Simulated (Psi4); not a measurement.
## Run report: C$_{2}$H$_{3}$, polarizability calculation

The run: polarizability calculation of C$_{2}$H$_{3}$, multiplicity 2, SMILES [CH]=C. Method and program: PBE/may-cc-pVTZ, UKS (Psi4 1.11).

The geometry comes from this level: GFN2-xTB.

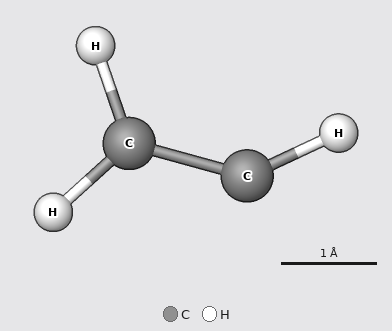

Fig. 1: The structure as given in the input (ball-and-stick view, seen on its broad side). Bond lengths as drawn: C–C 1.29 Å and C–H 1.06 to 1.09 Å.

**Input file (calc.dat)**
```
memory 1600 MB

molecule {
  0 2
  C      0.488520    -0.426400     0.565940
  C     -0.135750     0.376760    -0.223760
  H      0.488770    -1.456780     0.834720
  H     -0.941450     0.075310    -0.899950
  H      0.099910     1.431120    -0.276960
  symmetry c1
}

set basis may-cc-pVTZ
set reference uks
set puream true
set scf_type pk
set dft_radial_points 99
set dft_spherical_points 590
set maxiter 150

energy_value, wavefunction = properties("pbe", properties=['dipole_polarizabilities'], return_wfn=True)
```

Hardware: 1 thread of INTEL XEON PLATINUM @ 2.30GHz (Emerald Rapids), 24 GiB of memory available, shared host.

Command:
```bash
psi4 calc.dat calc.out -n 1
```

**What the program printed**
```
Psi4 1.11 release

   => Loading Basis Set <=

    Name: MAY-CC-PVTZ
    Role: ORBITAL
    Keyword: BASIS

         ---------------------------------------------------------
                                   SCF
                              UKS Reference
                        1 Threads,   1525 MiB Core
         ---------------------------------------------------------

  ==> Geometry <==

    Molecular point group: c1
    Full point group: C1

    Geometry (in Angstrom), charge = 0, multiplicity = 2:

       Center              X                  Y                   Z               Mass
    ------------   -----------------  -----------------  -----------------  -----------------
         C            0.345025887955    -0.406208611394     0.426753890931    12.000000000000
         C           -0.279244112045     0.396951388606    -0.362946109069    12.000000000000
         H            0.345275887955    -1.436588611394     0.695533890931     1.007825032230
         H           -1.084944112045     0.095501388606    -1.039136109069     1.007825032230
         H           -0.043584112045     1.451311388606    -0.416146109069     1.007825032230

  Running in c1 symmetry.

  Rotational constants: A =      8.19835  B =      1.10791  C =      0.97601 [cm^-1]
  Rotational constants: A = 245780.45557  B =  33214.20056  C =  29260.07929 [MHz]
  Nuclear repulsion =   28.740158547655156

  Charge       = 0
  Multiplicity = 2
  Electrons    = 15
  Nalpha       = 8
  Nbeta        = 7

  ==> Algorithm <==

  SCF Algorithm Type is PK.
  DIIS enabled.
  MOM disabled.
  Fractional occupation disabled.
  Guess Type is SAD.
  Energy threshold   = 1.00e-06
  Density threshold  = 1.00e-06
  Integral threshold = 1.00e-12

  ==> Primary Basis <==

  Basis Set: MAY-CC-PVTZ
    Blend: MAY-CC-PVTZ
    Number of shells: 42
    Number of basis functions: 110
    Number of Cartesian functions: 123
    Spherical Harmonics?: true
    Max angular momentum: 3

  ==> DFT Potential <==

   => LibXC <=

    Version 7.1.2

   => Composite Functional: PBE <=

    PBE GGA Exchange-Correlation Functional

    Deriv               =              1
    GGA                 =           TRUE
    Meta                =          FALSE

    Exchange Hybrid     =          FALSE
    MP2 Hybrid          =          FALSE

   => Exchange Functionals <=

    1.0000     XC_GGA_X_PBE

   => Correlation Functionals <=

    1.0000     XC_GGA_C_PBE

   => LibXC Density Thresholds  <==

    XC_GGA_C_PBE:  1.00E-12
    XC_GGA_X_PBE:  1.00E-15

   => Molecular Quadrature <=

    Radial Scheme          =       TREUTLER
    Pruning Scheme         =           NONE
    Nuclear Scheme         =       TREUTLER

    Blocking Scheme        =         OCTREE
    BS radius alpha        =              1
    Pruning alpha          =              1
    Radial Points          =             99
    Spherical Points       =            590
    Total Points           =         283146
    Total Blocks           =           2105
    Max Points             =            256
    Max Functions          =            110
    Weights Tolerance      =       1.00E-15

  ==> Integral Setup <==

  Using in-core PK algorithm.
   Calculation information:
      Number of atoms:                   5
      Number of AO shells:              42
      Number of primitives:             80
      Number of atomic orbitals:       123
      Number of basis functions:       110

      Integral cutoff                 1.00e-12
      Number of threads:                 1

  Performing in-core PK
  Using 37277130 doubles for integral storage.
  We computed 407822 shell quartets total.
  Whereas there are 408156 unique shell quartets.

  ==> DiskJK: Disk-Based J/K Matrices <==

    J tasked:                  Yes
    K tasked:                   No
    wK tasked:                  No
    Memory [MiB]:             1117
    Schwarz Cutoff:          1E-12

  Cached 3.2% of DFT collocation blocks in 0.028 [GiB].

  Minimum eigenvalue in the overlap matrix is 4.4518863817E-04.
  Reciprocal condition number of the overlap matrix is 6.1005878187E-05.
    Using symmetric orthogonalization.

  ==> Pre-Iterations <==

  SCF Guess: Superposition of Atomic Densities via on-the-fly atomic UHF (no occupation information).

   -------------------------
    Irrep   Nso     Nmo
   -------------------------
     A        110     110
   -------------------------
    Total     110     110
   -------------------------

  ==> Iterations <==

                        Total Energy        Delta E     RMS |[F,P]|

   @UKS iter SAD:   -77.28470167260753   -7.72847e+01   0.00000e+00
   @UKS iter   1:   -77.48171880236750   -1.97017e-01   7.31084e-03 DIIS/ADIIS
   @UKS iter   2:   -77.01069719144124    4.71022e-01   1.02530e-02 DIIS/ADIIS
   @UKS iter   3:   -77.81511965917137   -8.04422e-01   6.16583e-04 DIIS/ADIIS
   @UKS iter   4:   -77.81561368406014   -4.94025e-04   6.12981e-04 DIIS/ADIIS
   @UKS iter   5:   -77.81811635282297   -2.50267e-03   1.89062e-04 DIIS/ADIIS
   @UKS iter   6:   -77.81834231274566   -2.25960e-04   2.07050e-05 DIIS
   @UKS iter   7:   -77.81834830663706   -5.99389e-06   7.64647e-06 DIIS
   @UKS iter   8:   -77.81834961262197   -1.30598e-06   3.64845e-06 DIIS
   @UKS iter   9:   -77.81834992746326   -3.14841e-07   7.69448e-07 DIIS
  Energy and wave function converged.

  ==> Post-Iterations <==

   Electrons on quadrature grid:
      Nalpha   =    8.0000000158 ; deviation = 1.582e-08
      Nbeta    =    7.0000000181 ; deviation = 1.809e-08
      Ntotal   =   15.0000000339 ; deviation = 3.391e-08

   @Spin Contamination Metric:   7.687870909E-03
   @S^2 Expected:                7.500000000E-01
   @S^2 Observed:                7.576878709E-01
   @S   Expected:                5.000000000E-01
   @S   Observed:                5.000000000E-01

    Orbital Energies [Eh]
    ---------------------

    Alpha Occupied:

       1A     -9.913091     2A     -9.892443     3A     -0.703670
       4A     -0.525513     5A     -0.421435     6A     -0.388187
       7A     -0.263259     8A     -0.199019

    Alpha Virtual:

       9A     -0.037987    10A      0.005117    11A      0.010699
      12A      0.025986    13A      0.041763    14A      0.061533
      15A      0.067807    16A      0.089447    17A      0.122144
      18A      0.129446    19A      0.156675    20A      0.214092
      21A      0.257551    22A      0.324779    23A      0.347647
      24A      0.375026    25A      0.404314    26A      0.436867
      27A      0.446698    28A      0.465427    29A      0.473822
      30A      0.490805    31A      0.522453    32A      0.539980
      33A      0.608517    34A      0.628626    35A      0.677851
      36A      0.697591    37A      0.874763    38A      0.884694
      39A      0.938968    40A      0.985828    41A      1.008623
      42A      1.089020    43A      1.125135    44A      1.184228
      45A      1.231921    46A      1.279039    47A      1.295627
      48A      1.345951    49A      1.422062    50A      1.491559
      51A      1.620423    52A      1.998138    53A      2.112869
      54A      2.138637    55A      2.149618    56A      2.164938
      57A      2.289500    58A      2.352956    59A      2.363653
      60A      2.469609    61A      2.509140    62A      2.564733
      63A      2.615091    64A      2.673316    65A      2.687638
      66A      2.717161    67A      2.775263    68A      2.786717
      69A      2.841283    70A      2.845248    71A      2.934619
      72A      2.955819    73A      2.978464    74A      3.034642
      75A      3.073456    76A      3.139098    77A      3.164736
      78A      3.238214    79A      3.394454    80A      3.452640
      81A      3.468929    82A      3.542838    83A      3.548265
      84A      3.566562    85A      3.734252    86A      3.767757
      87A      3.779380    88A      3.868123    89A      3.921047
      90A      3.941839    91A      3.993751    92A      4.041413
      93A      4.234072    94A      4.428322    95A      4.455174
      96A      4.530407    97A      4.610673    98A      4.693047
      99A      4.773714   100A      4.806616   101A      4.863673
     102A      5.092442   103A      5.149191   104A      5.156203
     105A      5.234665   106A      5.695619   107A      5.931162
     108A      6.165458   109A      9.909912   110A     14.094993

    Beta Occupied:

       1A     -9.899269     2A     -9.893684     3A     -0.689278
       4A     -0.508317     5A     -0.409715     6A     -0.375393
       7A     -0.255317

    Beta Virtual:

       8A     -0.113398     9A     -0.026918    10A      0.009361
      11A      0.018202    12A      0.035810    13A      0.044553
      14A      0.066106    15A      0.084918    16A      0.094866
      17A      0.128631    18A      0.139885    19A      0.165080
      20A      0.221926    21A      0.266805    22A      0.341829
      23A      0.361947    24A      0.378677    25A      0.422314
      26A      0.444712    27A      0.459761    28A      0.473243
      29A      0.485097    30A      0.512529    31A      0.535488
      32A      0.559970    33A      0.613544    34A      0.646351
      35A      0.709199    36A      0.723151    37A      0.883556
      38A      0.899278    39A      0.944534    40A      1.006778
      41A      1.016366    42A      1.103923    43A      1.136364
      44A      1.198790    45A      1.260808    46A      1.287246
      47A      1.308558    48A      1.367305    49A      1.439306
      50A      1.499932    51A      1.651830    52A      2.006892
      53A      2.139289    54A      2.151345    55A      2.157364
      56A      2.196570    57A      2.306976    58A      2.367025
      59A      2.376267    60A      2.497568    61A      2.545909
      62A      2.606817    63A      2.629264    64A      2.687363
      65A      2.704701    66A      2.730545    67A      2.780203
      68A      2.827554    69A      2.859696    70A      2.881932
      71A      2.951046    72A      2.984982    73A      3.007950
      74A      3.068149    75A      3.090867    76A      3.171168
      77A      3.181913    78A      3.261536    79A      3.416024
      80A      3.470675    81A      3.482377    82A      3.560669
      83A      3.571970    84A      3.578838    85A      3.747130
      86A      3.784952    87A      3.795613    88A      3.890557
      89A      3.941000    90A      3.953843    91A      4.010831
      92A      4.056640    93A      4.246113    94A      4.447725
      95A      4.470672    96A      4.537156    97A      4.630961
      98A      4.706312    99A      4.787289   100A      4.814786
     101A      4.878355   102A      5.103683   103A      5.162514
     104A      5.170136   105A      5.271302   106A      5.708774
     107A      5.950018   108A      6.187959   109A      9.923762
     110A     14.104437

    Final Occupation by Irrep:
              A
    DOCC [     7 ]
    SOCC [     1 ]
    NA   [     8 ]
    NB   [     7 ]

  @UKS Final Energy:   -77.81834992746326

   => Energetics <=

    Nuclear Repulsion Energy =             28.7401585476551560
    One-Electron Energy =                -160.3463914726990822
    Two-Electron Energy =                  65.5659565889755243
    DFT Exchange-Correlation Energy =     -11.7780735913948664
    Empirical Dispersion Energy =           0.0000000000000000
    VV10 Nonlocal Energy =                  0.0000000000000000
    Total Energy =                        -77.8183499274632595

  UHF NO Occupations:
  HONO-2 :    6  A 1.9992826
  HONO-1 :    7  A 1.9972792
  HONO-0 :    8  A 1.0000000
  LUNO+0 :    9  A 0.0027208
  LUNO+1 :   10  A 0.0007174
  LUNO+2 :   11  A 0.0002137
  LUNO+3 :   12  A 0.0001382

Computation Completed

Properties will be evaluated at   0.000000,   0.000000,   0.000000 [a0]

Properties computed using the PBE density matrix

 Multipole Moments:

 ------------------------------------------------------------------------------------
     Multipole            Electronic (a.u.)      Nuclear  (a.u.)        Total (a.u.)
 ------------------------------------------------------------------------------------

 L = 1.  Multiply by 2.5417464519 to convert [e a0] to [Debye]
 Dipole X            :          0.5235995           -0.7342752           -0.2106756
 Dipole Y            :         -0.1977638            0.1033318           -0.0944320
 Dipole Z            :          0.5401519           -0.7122409           -0.1720889
 Magnitude           :                                                    0.2879518

 ------------------------------------------------------------------------------------

         ---------------------------------------------------------
                       CPSCF Linear Response Solver
         ---------------------------------------------------------

   ==> Requested Responses <==

    Dipole polarizabilities

   ==> Coupled-Perturbed UKS Solver <==

    Maxiter             =         100
    Convergence         =   1.000E-06
    Number of equations =           6
   -----------------------------------------------------
     Iter   Residual RMS      Max RMS  Remain  Time [s]
   -----------------------------------------------------
    Guess      3.094e+00    3.179e+00       3         3
        1      1.473e+00    1.506e+00       3         7
        2      4.329e-01    4.533e-01       3        10
        3      9.769e-02    1.037e-01       3        13
        4      2.830e-02    3.539e-02       3        17
        5      7.301e-03    9.409e-03       3        20
        6      2.787e-03    3.525e-03       3        24
        7      8.058e-04    1.125e-03       3        27
        8      2.919e-04    4.311e-04       3        30
        9      9.069e-05    1.328e-04       3        34
       10      2.228e-05    2.866e-05       3        37
       11      5.092e-06    6.631e-06       3        41
       12      1.198e-06    1.367e-06       2        44
       13      4.840e-07    2.787e-07       0        47
   -----------------------------------------------------

    Solver has converged.

   ==> Response Properties <==

    => Dipole polarizabilities <=

              X          Y          Z
    ----- ---------- ---------- ----------
      X     23.66787   -3.85563    5.16050
      Y     -3.85563   26.69292   -5.53152
      Z      5.16050   -5.53152   25.44624

	total time  =         60 seconds =       1.00 minutes

    Psi4 run time: 0:00:59.43
```

**Summary**

| quantity | value |
| --- | --- |
| outcome | converged |
| total energy | −77.818350 hartree |
| basis functions | 110 |
| ⟨S²⟩ | 0.758 |
| dipole moment | 0.73 D |
| wall time | 60 s |
| peak memory | 0.56 GiB |
